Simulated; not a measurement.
# The stack of stanene under honeycomb InSb, upper layer turned by 180° between two gates

How does the stack of stanene under honeycomb InSb, upper layer turned by 180° take up charge from its gate?

Main program and level: unnamed code; plane-wave DFT, PBE-D3(BJ), built-in PAW.

### Step 1. Starting point

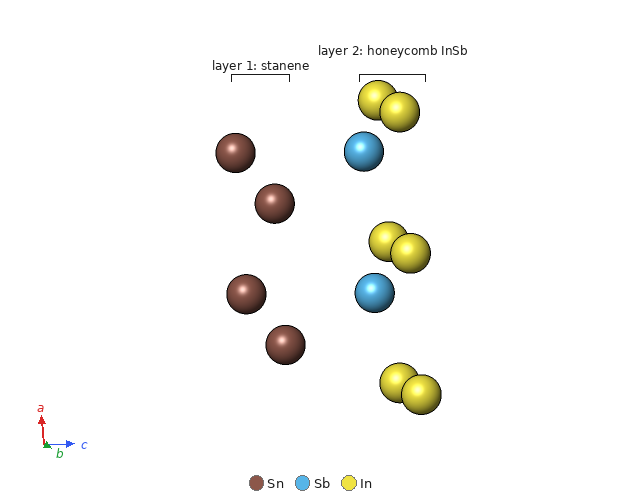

The starting structure, seen from the side, with the c axis across the page (tin brown, antimony blue, indium yellow). 2×1×1 cells are drawn. Some periodic images of atoms are drawn too.

The cell holds 4 atoms: 2 Sn, 1 Sb and 1 In. Cell: a = 4.660 Å, b = 4.660 Å, c = 40.200 Å, α = 90.0°, β = 90.0°, γ = 120.0°. Regions: layer 1: stanene, 2 atoms (2 Sn); layer 2: honeycomb InSb, 2 atoms (1 Sb and 1 In). Vacuum lies along c.

### Step 2. Relaxing the slab

The starting cell is a guess, so the in-plane lattice and the atoms are relaxed first, with the slab cut off from its images along the normal.

input.yaml

```yaml
crystal:
  lattice:
    - [4.66, 0.0, 0.0]
    - [-2.33, 4.0356783816, 0.0]
    - [0.0, 0.0, 40.1999999998]
  atoms:
    - { symbol: Sn, position: [0.6666666667, 0.3333333333, 0.4427860697] }
    - { symbol: Sn, position: [0.3333333333, 0.6666666667, 0.4639303483] }
    - { symbol: Sb, position: [0.6666666667, 0.3333333333, 0.5385572139] }
    - { symbol: In, position: [0.0, 0.0, 0.5572139303] }
  periodic: [true, true, false]
kpoints:
  mp_grid: { grid: [12, 12, 1] }
hamiltonian:
  xc: pbe
  dispersion: d3bj
scf:
  occupations: { method: fermi_dirac, width: 0.05 }
  convergence: { dr2_threshold: 1.0e-09 }
relax:
  f_tol: 0.004
  max_steps: 90
  cell: {}
output:
  write_potential: true
  write_density: true
  volumetric_format: npy
```

The run is started by

```
> dft run input.yaml --threads 4 --pin off --max-ram 12288MiB --backend cpu --events-out ev --progress --plain --runs-dir out
```

Numbers of over 12 decimals in the logs are rounded to 6 here.

The log of the run:

```text
Warning: relax.cell: scf.convergence.dr2_threshold = 1e-9 eV is looser than the 1.8765246773e-10 eV advised for a relaxation that steers and ends on the stress (1e-10 eV for each atom of the cell: 4, times the square of relax.cell.stress_2d_tol = 0.05 N/m over 14.6 Å (the atoms' height at the walk's start and 5 Å past either face), 3.425e-2 GPa, over a crystal's default 0.05). What an SCF threshold leaves in a stress goes as its square root, and in the free energy as the threshold itself, and one threshold admits the most on a small cell: [figures from the program's tests cut] Set scf.convergence.dr2_threshold to 1.8765246773e-10 eV or tighter. [rest of the remark cut]
Engine: dft, aarch64-unknown-linux-gnu
Pseudopotentials: kind: paw
Pseudopotential: Sn, paw, valence charge 14, recommended cutoff 420 eV (normal), Sn.paw
Pseudopotential: Sb, paw, valence charge 15, recommended cutoff 420 eV (normal), Sb.paw
Pseudopotential: In, paw, valence charge 13, recommended cutoff 420 eV (normal), In.paw
Functional definition: PBE
  parameter kappa = 0.804
  parameter beta = 0.066725
  exchange = pbe_x(kappa = kappa, mu = beta*pi^2/3)
  correlation = pbe_c(beta = beta)
Crystal: 4 atoms, lattice volume = 756.012 Å³
Basis set: ecut = 420 eV, 14817 PW (Γ), exchange–correlation on 64×64×540 points (8 copies of the dense FFT grid, shifted against one another)
Bands: 34, of which v1, the nominal top of the filled ones, is band 28 counted from 1 (27 counted from 0)
Symmetry: 6 space group operations
Space group: P3m1 (ITA 156), of the structure as read, at distance tolerance 9.1e-5 Å
k-points: 19 of 144 (time reversal used)
Non-local potential: Sn, projectors of the file, l = 0: 2, l = 1: 2, l = 2: 2, l = 3: 2
Non-local potential: Sb, projectors of the file, l = 0: 2, l = 1: 2, l = 2: 2, l = 3: 2
Non-local potential: In, projectors of the file, l = 0: 2, l = 1: 2, l = 2: 2, l = 3: 2
PAW form: soft (Blöchl's): semilocal exchange-correlation on the pseudo side does not see the compensation charge
PAW one-centre angular grid: Sn, 590 points (default); XC on 64 Gauss nodes
PAW one-centre angular grid: Sb, 590 points (default); XC on 64 Gauss nodes
PAW one-centre angular grid: In, 590 points (default); XC on 64 Gauss nodes
Initial density: superposition of atomic densities (neutral atoms: chi_scale 0, normalization atom), corrected by the library's trained network
Initial wavefunctions: pseudopotential atomic-orbital guess
Functional: x = pbe(κ = 0.804, μ = 0.219515), c = pbe(β = 0.066725)
SCF iter   1: F=—  HF=-24130.409726 eV  |F-HF|=—  |Δ(HF+E_count)|=         —  Δρ=1.26e-3  dr2=1.47e-1  ethr=1.77e-3  ⟨swp⟩=12.5  Hψ=4005  notcnv=0
preconditioner: auto → LDOS  [insulator: Δε(μ)=0.449 eV  Ē_g=10.755 eV  σ=0.050 eV  W_gap=0.89  n_scr=88 (ndim 8)  ℏωp=6.9 eV  f_vac=0.779  D(μ)=0.26/eV (n_scr^D=2)  ε∞_Penn≈1.4  β→1.0]
SCF iter   2: F=—  HF=-24130.464304 eV  |F-HF|=—  |Δ(HF+E_count)|=   5.46e-2  Δρ=2.08e-3  dr2=8.88e-1  ethr=2.62e-4  ⟨swp⟩=6.1  Hψ=1805  notcnv=0  defer=4  recentre
SCF iter   3: F=—  HF=-24130.398470 eV  |F-HF|=—  |Δ(HF+E_count)|=   6.58e-2  Δρ=6.55e-4  dr2=4.80e-2  ethr=2.62e-4  ⟨swp⟩=4.9  Hψ=1818  notcnv=0  defer=4
SCF iter   4: F=—  HF=-24130.394403 eV  |F-HF|=—  |Δ(HF+E_count)|=   4.07e-3  Δρ=1.42e-4  dr2=6.67e-4  ethr=8.58e-5  ⟨swp⟩=2.6  Hψ=1002  notcnv=0  defer=4
SCF iter   5: F=—  HF=-24130.394421 eV  |F-HF|=—  |Δ(HF+E_count)|=   1.74e-5  Δρ=5.41e-5  dr2=8.04e-5  ethr=1.19e-6  ⟨swp⟩=3.1  Hψ=1174  notcnv=0  defer=4
SCF iter   6: F=—  HF=-24130.394446 eV  |F-HF|=—  |Δ(HF+E_count)|=   2.51e-5  Δρ=3.28e-5  dr2=3.34e-5  ethr=1.44e-7  ⟨swp⟩=3.1  Hψ=1240  notcnv=0  defer=4
SCF iter   7: F=—  HF=-24130.394442 eV  |F-HF|=—  |Δ(HF+E_count)|=   3.13e-6  Δρ=1.15e-5  dr2=2.29e-6  ethr=5.97e-8  ⟨swp⟩=3.1  Hψ=969  notcnv=0  defer=4
SCF iter   8: F=—  HF=-24130.394487 eV  |F-HF|=—  |Δ(HF+E_count)|=   4.49e-5  Δρ=2.28e-6  dr2=8.96e-8  ethr=4.10e-9  ⟨swp⟩=2.8  Hψ=1242  notcnv=0  defer=4
SCF iter   9: F=—  HF=-24130.394487 eV  |F-HF|=—  |Δ(HF+E_count)|=   4.78e-8  Δρ=6.59e-7  dr2=6.88e-9  ethr=1.60e-10  ⟨swp⟩=3.2  Hψ=1338  notcnv=0  defer=4
SCF iter  10: F=-24130.394487 eV  HF=-24130.394487 eV  |F-HF|=1.59e-9  |Δ(HF+E_count)|=   1.33e-8  Δρ=2.25e-7  dr2=4.63e-10  ethr=1.79e-12  ⟨swp⟩=12.6  Hψ=5093  notcnv=0
SCF 1 converged in 10 iterations: F = -24130.394487 eV  dr2 = 4.63e-10
  greatest PAW one-centre occupation: 0.996 electrons in one spin orbital (limit 2), on the Sb atom at site 2 (counted from 0), in its partial waves of l = 2
relax step   1: F+E_penalty+E_count = -24130.39448744 eV  Δ(F+E_penalty+E_count) = +0.000e0 eV  max|allowed force component| = 3.788e-1 eV/Å  Δτ_max = 0.0000 Å  P = +0.567 N/m  Ω = 756.012 Å³  fix = [c, alpha, beta]  reactions: c +0.000 N/m  (10 SCF iters, accepted)
Crystal: 4 atoms, lattice volume = 755.759 Å³
Basis set: ecut = 420 eV, 14793 PW (Γ), exchange–correlation on 64×64×540 points (8 copies of the dense FFT grid, shifted against one another)
Initial density: handed on by an earlier stage of this run
Initial wavefunctions: those handed on with the density
iter 1 solved again at ethr=1.17e-4 eV; its pass at ethr=3.10e-3 eV (dr2=6.57e-2 eV) is discarded
SCF iter   1: F=—  HF=-24130.477278 eV  |F-HF|=—  |Δ(HF+E_count)|=         —  Δρ=2.12e-3  dr2=6.82e-2  ethr=1.17e-4  ⟨swp⟩=3.2  Hψ=4150  notcnv=0
preconditioner: auto → LDOS  [metal: Δε(μ)=0.077 eV  Ē_g=6.734 eV  σ=0.050 eV  W_gap=0.35  n_scr=88 (ndim 8)  ℏωp=5.4 eV  f_vac=0.781  D(μ)=0.85/eV (n_scr^D=4)  β→1.0]
SCF iter   2: F=—  HF=-24130.476217 eV  |F-HF|=—  |Δ(HF+E_count)|=   1.06e-3  Δρ=1.06e-3  dr2=5.11e-2  ethr=1.17e-4  ⟨swp⟩=4.4  Hψ=1468  notcnv=0  defer=3
SCF iter   3: F=—  HF=-24130.469313 eV  |F-HF|=—  |Δ(HF+E_count)|=   6.90e-3  Δρ=4.07e-4  dr2=4.78e-3  ethr=9.12e-5  ⟨swp⟩=3.8  Hψ=1315  notcnv=0  defer=2
SCF iter   4: F=—  HF=-24130.468479 eV  |F-HF|=—  |Δ(HF+E_count)|=   8.33e-4  Δρ=7.76e-5  dr2=3.26e-4  ethr=8.54e-6  ⟨swp⟩=3.4  Hψ=1373  notcnv=0
SCF iter   5: F=—  HF=-24130.468474 eV  |F-HF|=—  |Δ(HF+E_count)|=   5.57e-6  Δρ=2.27e-5  dr2=9.02e-6  ethr=5.81e-7  ⟨swp⟩=2.3  Hψ=821  notcnv=0
SCF iter   6: F=—  HF=-24130.468478 eV  |F-HF|=—  |Δ(HF+E_count)|=   3.91e-6  Δρ=6.68e-6  dr2=3.56e-7  ethr=1.61e-8  ⟨swp⟩=2.9  Hψ=1182  notcnv=0
SCF iter   7: F=—  HF=-24130.468524 eV  |F-HF|=—  |Δ(HF+E_count)|=   4.63e-5  Δρ=2.41e-6  dr2=4.80e-8  ethr=6.35e-10  ⟨swp⟩=2.8  Hψ=1261  notcnv=0
SCF iter   8: F=—  HF=-24130.468524 eV  |F-HF|=—  |Δ(HF+E_count)|=   1.48e-7  Δρ=7.70e-7  dr2=5.81e-9  ethr=8.57e-11  ⟨swp⟩=3.2  Hψ=1406  notcnv=0
[...]
SCF 3 converged in 10 iterations: F = -24130.491700 eV  dr2 = 1.38e-10
relax step   3: F+E_penalty+E_count = -24130.49169993 eV  Δ(F+E_penalty+E_count) = -2.318e-2 eV  max|allowed force component| = 2.530e-1 eV/Å  Δτ_max = 0.1929 Å  P = +0.876 N/m  Ω = 762.980 Å³  energy of the carried Pulay correction = -2.313e-4 eV  fix = [c, alpha, beta]  reactions: c +0.000 N/m  (10 SCF iters, accepted)
[...]
relax step   4: F+E_penalty+E_count = -24130.50841883 eV  Δ(F+E_penalty+E_count) = -1.672e-2 eV  max|allowed force component| = 4.780e-2 eV/Å  Δτ_max = 0.0534 Å  P = +0.157 N/m  Ω = 771.258 Å³  energy of the carried Pulay correction = -5.032e-4 eV  fix = [c, alpha, beta]  reactions: c +0.000 N/m  (8 SCF iters, accepted)
[...]
relax step   5: F+E_penalty+E_count = -24130.50911877 eV  Δ(F+E_penalty+E_count) = -6.999e-4 eV  max|allowed force component| = 1.188e-2 eV/Å  Δτ_max = 0.0127 Å  P = +0.021 N/m  Ω = 773.452 Å³  energy of the carried Pulay correction = -5.748e-4 eV  fix = [c, alpha, beta]  reactions: c +0.000 N/m  (8 SCF iters, accepted)
[...]
relax step   6: F+E_penalty+E_count = -24130.50912136 eV  Δ(F+E_penalty+E_count) = -2.582e-6 eV  max|allowed force component| = 6.607e-3 eV/Å  Δτ_max = 0.0074 Å  P = +0.005 N/m  Ω = 773.540 Å³  energy of the carried Pulay correction = -5.777e-4 eV  fix = [c, alpha, beta]  reactions: c +0.000 N/m  (7 SCF iters, accepted)
[...]
relax step   7: F+E_penalty+E_count = -24130.50915214 eV  Δ(F+E_penalty+E_count) = -3.078e-5 eV  max|allowed force component| = 1.827e-3 eV/Å  Δτ_max = 0.0042 Å  P = +0.015 N/m  Ω = 773.708 Å³  energy of the carried Pulay correction = -5.831e-4 eV  fix = [c, alpha, beta]  reactions: c +0.000 N/m  (6 SCF iters, accepted)
[...]
relax step   8: F+E_penalty+E_count = -24130.50915183 eV  Δ(F+E_penalty+E_count) = +3.081e-7 eV  max|allowed force component| = 1.888e-3 eV/Å  Δτ_max = 0.0015 Å  P = +0.012 N/m  Ω = 774.075 Å³  energy of the carried Pulay correction = -5.951e-4 eV  fix = [c, alpha, beta]  reactions: c +0.000 N/m  (5 SCF iters, accepted)
[...]
relax step   9: F+E_penalty+E_count = -24130.50912778 eV  Δ(F+E_penalty+E_count) = +2.405e-5 eV  max|allowed force component| = 8.942e-4 eV/Å  Δτ_max = 0.0054 Å  P = +0.001 N/m  Ω = 775.561 Å³  energy of the carried Pulay correction = -6.434e-4 eV  fix = [c, alpha, beta]  reactions: c +0.000 N/m  (6 SCF iters, accepted)
Initial wavefunctions: pseudopotential atomic-orbital guess (no wavefunctions were taken with the density)
iter 1 solved again at ethr=1.45e-6 eV; its pass at ethr=3.10e-3 eV (dr2=8.13e-4 eV) is discarded
SCF iter   1: F=—  HF=-24130.509649 eV  |F-HF|=—  |Δ(HF+E_count)|=         —  Δρ=1.30e-5  dr2=2.37e-7  ethr=1.45e-6  ⟨swp⟩=4.9  Hψ=5876  notcnv=0
eigensolver tolerance schedule: the retry pair's looser diagonalisation over-reported the residual by 3436.31 of it (diagonalisation noise at an unbounded share of the residual, at the tolerance the schedule requests for it); recorded, not acted on — ethr = c·dr2/N_el stays at c = 1.0e-1
preconditioner: auto → LDOS  [insulator: Δε(μ)=0.120 eV  Ē_g=10.615 eV  σ=0.050 eV  W_gap=0.50  n_scr=88 (ndim 8)  ℏωp=6.8 eV  f_vac=0.789  D(μ)=1.13/eV (n_scr^D=6)  ε∞_Penn≈1.4  β→1.0]
SCF iter   2: F=—  HF=-24130.509706 eV  |F-HF|=—  |Δ(HF+E_count)|=   5.65e-5  Δρ=5.26e-6  dr2=1.46e-7  ethr=4.22e-10  ⟨swp⟩=5.1  Hψ=2127  notcnv=0
SCF iter   3: F=—  HF=-24130.509706 eV  |F-HF|=—  |Δ(HF+E_count)|=   3.25e-7  Δρ=1.10e-6  dr2=8.72e-9  ethr=2.61e-10  ⟨swp⟩=2.0  Hψ=1084  notcnv=0
SCF iter   4: F=-24130.509706 eV  HF=-24130.509706 eV  |F-HF|=3.20e-8  |Δ(HF+E_count)|=   2.21e-7  Δρ=2.04e-7  dr2=3.53e-10  ethr=1.79e-12  ⟨swp⟩=15.8  Hψ=6113  notcnv=0
SCF 10 converged in 4 iterations: F = -24130.509706 eV  dr2 = 3.53e-10
relax step  10: F+E_penalty+E_count = -24130.50970578 eV  Δ(F+E_penalty+E_count) = -5.780e-4 eV  max|allowed force component| = 1.002e-3 eV/Å  Δτ_max = 0.0000 Å  P = -0.003 N/m  Ω = 775.561 Å³  fix = [c, alpha, beta]  reactions: c -0.000 N/m  stress off target by 2.63e-3 N/m on what of the cell is left free  SCF on the basis re-selected at this cell (its energy is not comparable with the rows above)  (4 SCF iters)
basis re-selected at this cell: Δ(F+E_penalty+E_count) = -5.780e-4 eV, ΔP = -0.003 N/m vs the last step (what re-selecting the basis moved, of the pressure what is left beyond the Pulay correction that the steps carried, after the strain that the cell walked since its last selection, with what the two solves' SCF thresholds leave and, on support functions, any second-order correction that the steps lacked; it is no m [...]
WARN: The output density's exchange-correlation potential varies sharply where the density is thin. Do not read a vacuum level from v_tot or v_xc, or from such a field of the output density. On a cell that repeats whose density bears no net charge and no dipole along the vacuum's axis use v_es (v_loc + v_h of the components); under efield.dipole_correction with no amplitude use v_es + v_field, which holds any externa [...]
SCF converged after 4 iterations
Free energy (F): -24130.509706 eV
Harris-Foulkes:  -24130.509706 eV  (|F-HF|=3.20e-8)
Internal energy: -24130.499123 eV  (E = F + TS)
E sigma→0 (E₀):  -24130.504414 eV
Entropy (-TS):   -0.010583 eV (-2.646 meV/atom)
Fermi energy:    -3.776916 eV
--- Per-component energies (eV) ---
  E_band       = -1145.226622
  E_kinetic    = 819.207077
  E_local      = -123179.411200  (includes V_loc(G=0)·N_el)
  E_nonlocal   = 663.362125
  E_hartree    = 61219.591608
  E_xc         = -1117.391209
  E_vxc        = -385.091299  (∫ρ·V_xc dr)
  E_paw        = -16999.108442  (= ΣΔE_a)
  E_vpaw       = -1502.475392  (= ΣTr[D̂ρ^β])
  E_aug_tail   = 0.000023  (compensation charges beyond the density's cutoff)
  E_ewald      = 54464.163507
  E_disp       = -0.912613  (pairwise vdW)
  E_smearing   = -0.010583  (= −TS)
  E_closure    = 0.000000  (closes the sum)
  Σ components = -24130.509706   (vs F -24130.509706, Δ=0.00e0)
--- Forces (eV/Å), atoms counted from 1 ---
  atom   1  Sn     0.00000000    -0.00000000     0.00062001
  atom   2  Sn    -0.00000000     0.00000000    -0.00100234
  atom   3  Sb     0.00000000     0.00000000     0.00014986
  atom   4  In    -0.00000000    -0.00000000     0.00023120
  max |Σ_I F_I| component: 1.26e-6 eV/Å
--- 2D stress c σ (N/m, compression-positive) ---
       -0.002625      -0.000000       0.000000
       -0.000000      -0.002625       0.000000
        0.000000       0.000000      -0.000000
  P = ½ c Tr σ = -0.0026 N/m
--- Band table (eV; the first three rows and the last of 19) ---
  k-point 0: bands = [... 24 lower, -5.0058, -5.0058, -4.0479, -3.9134, -3.9134, -3.3020, -1.7741, -1.3879, ... 2 higher]
  k-point 1: bands = [... 24 lower, -5.1379, -5.0797, -4.7464, -3.9681, -3.2742, -2.9146, -1.9893, -1.5209, ... 2 higher]
  k-point 2: bands = [... 24 lower, -5.8760, -5.4325, -4.6345, -4.1395, -3.1103, -2.5512, -2.0196, -1.5089, ... 2 higher]
  k-point 18: bands = [... 24 lower, -6.9292, -6.6323, -5.8677, -3.8074, -3.5684, -2.7189, -0.2225, -0.2033, ... 2 higher]
  the weakly bound empty levels are not read free of the cell's end (no_gap_told)
--- Relaxed structure (9 steps of the walk, 9 accepted, 1 SCFs on fresh bases) ---
  F+E_penalty+E_count = -24130.50970578 eV   max|allowed force component| = 1.002e-3 eV/Å   (the final SCF, on the basis selected at the relaxed cell)
  cell:  # Å, volume = 775.5612 Å³
    - [4.719866, 2.21549908933953e-18, 0]
    - [-2.359933, 4.087524, 0]
    - [0, 0, 40.1999999998]
  atoms:
    - { symbol: Sn, position: [0.666667, 0.333333, 0.446703] }
    - { symbol: Sn, position: [0.333333, 0.666667, 0.473233] }
    - { symbol: Sb, position: [0.666667, 0.333333, 0.528935] }
    - { symbol: In, position: [-2.825702995251615e-17, -1.8503717076008893e-17, 0.553616] }
```

Wall time 2.3 min (4 threads of Arm Neoverse V1, shared host); peak memory 1.3 GiB.

The steps of the relaxation:

```csv
step,energy less that of the first step (eV),largest force component (eV/Å),volume (Å³)
1,0.0000,0.3788,756.01
2,-0.0740,0.1130,755.76
3,-0.0972,0.2530,762.98
4,-0.1139,0.0478,771.26
5,-0.1146,0.0119,773.45
6,-0.1146,0.0066,773.54
7,-0.1147,0.0018,773.71
8,-0.1147,0.0019,774.08
9,-0.1146,0.0009,775.56
10*,-0.1152,0.0010,775.56
```

Relaxation steps marked * repeat the geometry before them on a plane-wave basis chosen anew for their cell, so energy and pressure can jump there.

The run keeps the 6 symmetry operations that it works with, so distortions that break them were not tested.

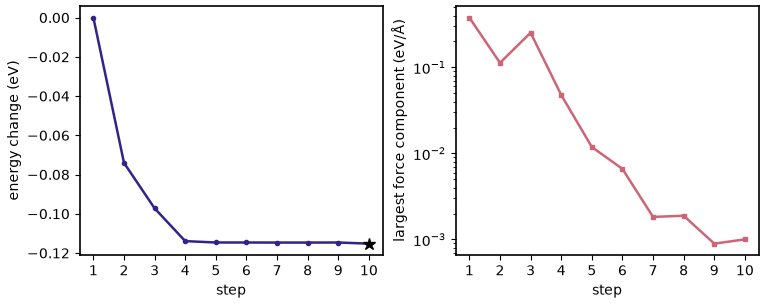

Energy and largest force along the relaxation. Stars mark steps on a basis chosen anew.

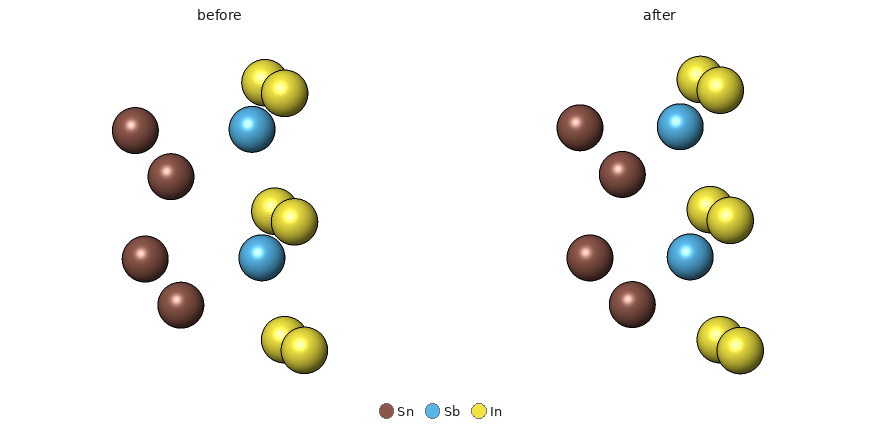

The structure before and after the relaxation, drawn at the same scale.

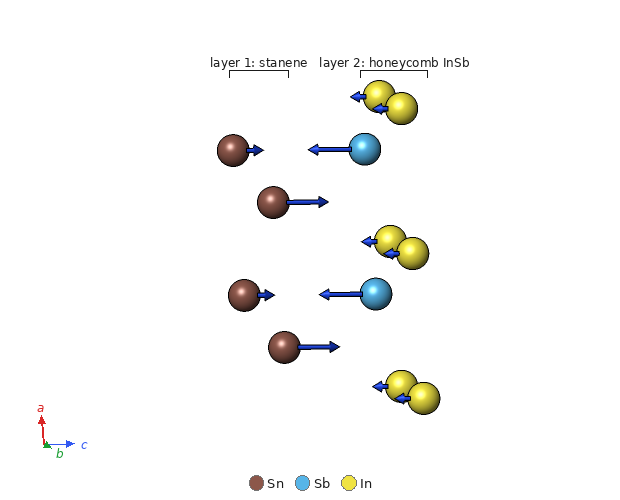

Displacements in the relaxation, exaggerated, measured against the changing cell; the longest in the cell stands for 0.39 Å. 2×1×1 cells are drawn. Some periodic images of atoms are drawn too.

```
cell as run  before  after  change
      a (Å)   4.660  4.720  +1.3 %
      b (Å)   4.660  4.720  +1.3 %
```

The atoms that moved most (Å, along periodic axes as changes of fractional coordinates times the final cell, across vacuum about the mean position):

| atom | dx | dy | dz | length |
| --- | --- | --- | --- | --- |
| Sb3 | 0.000 | 0.000 | -0.387 | 0.387 |
| Sn2 | 0.000 | 0.000 | 0.374 | 0.374 |
| Sn1 | 0.000 | 0.000 | 0.157 | 0.157 |
| In4 | 0.000 | 0.000 | -0.145 | 0.145 |

This step gave:

| Property | Result |
| --- | --- |
| energy at zero smearing | -24130.5044 eV |

The lattice constant a goes from 4.660 to 4.720 Å.

(Part 1 of 4 ends here.)

[Logs are printed without paths, hosts, clocks, repeated set-up lines and the standing remarks that a program may print on its own settings, such as how far it seeks lower states.]

[Hosts, paths, dates, database ids (printed as entryN), source tags and the programs' standing remarks are cut or masked in the printed files.]

[Maps of the electrostatic potential energy from the program leave out the sawtooth potential of an applied field or a dipole correction, so their vacuum need not be flat; planar profiles and work functions include it.]
